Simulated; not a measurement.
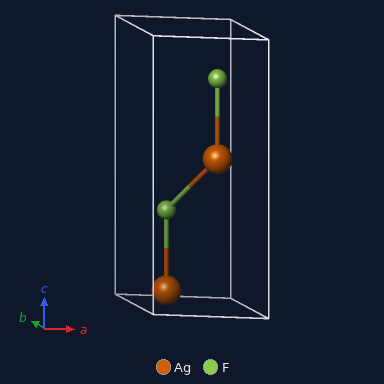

System: AgF, space group P6_3mc (No. 186) (cell built by us, not taken from a database). The picture shows the cell.

Input of the run:
```
crystal:
  lattice:
    - [3.0859239877, 0.0, 0.0]
    - [-1.5429619939, 2.6724885675, 0.0]
    - [0.0, 0.0, 7.4438769549]
  atoms:
    - { symbol: Ag, position: [0.3333333333, 0.6666666667, 0.0432211448] }
    - { symbol: Ag, position: [0.6666666667, 0.3333333333, 0.5432211448] }
    - { symbol: F, position: [0.3333333333, 0.6666666667, 0.3317788552] }
    - { symbol: F, position: [0.6666666667, 0.3333333333, 0.8317788552] }
kpoints:
  mp_grid: { grid: [9, 9, 4] }
hamiltonian:
  xc: r2scan
scf:
  occupations: { method: fixed }
dielectric: {}
```

Command:
```bash
dft run input.yaml --threads 2 --pin off --max-ram 2211MiB --backend cpu --events-out ev --progress --plain --runs-dir out
```

Calculation: Born effective charges by linear response at the zone centre, in units of the proton charge, Cartesian axes of the given cell; DFT, r2SCAN, plane waves, PAW. Level: r2SCAN, no spin polarisation.

periodic directions 3; potentials PAW; wave cutoff 500 eV; k mesh 9×9×4.

What does the calculation give for the mean Born effective charge of each atom? The cases: Ag 1; Ag 2; F 1; F 2.

All are equal in size, 1.27 e, and the charges add up to 0.00 e. Ag 1, Ag 2, F 1 and F 2 are equally anisotropic; for Ag 1: its diagonal components run from 1.00 to 1.80 e.

```csv
atom,mean Born effective charge (e),Born charge xx (e),Born charge zz (e)
Ag 1,1.27,1.001,1.801
Ag 2,1.27,1.001,1.801
F 1,-1.27,-1.001,-1.801
F 2,-1.27,-1.001,-1.801
```

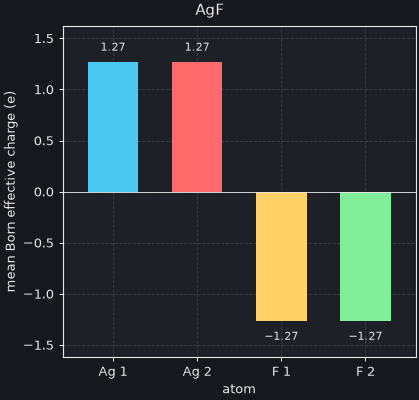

Time and hardware: the run behind this (4 atoms in its input) took 3.2 min of wall time on 2 threads of Arm Neoverse V1, with a peak memory of 1.4 GiB. The host was shared, and the program was a development build.
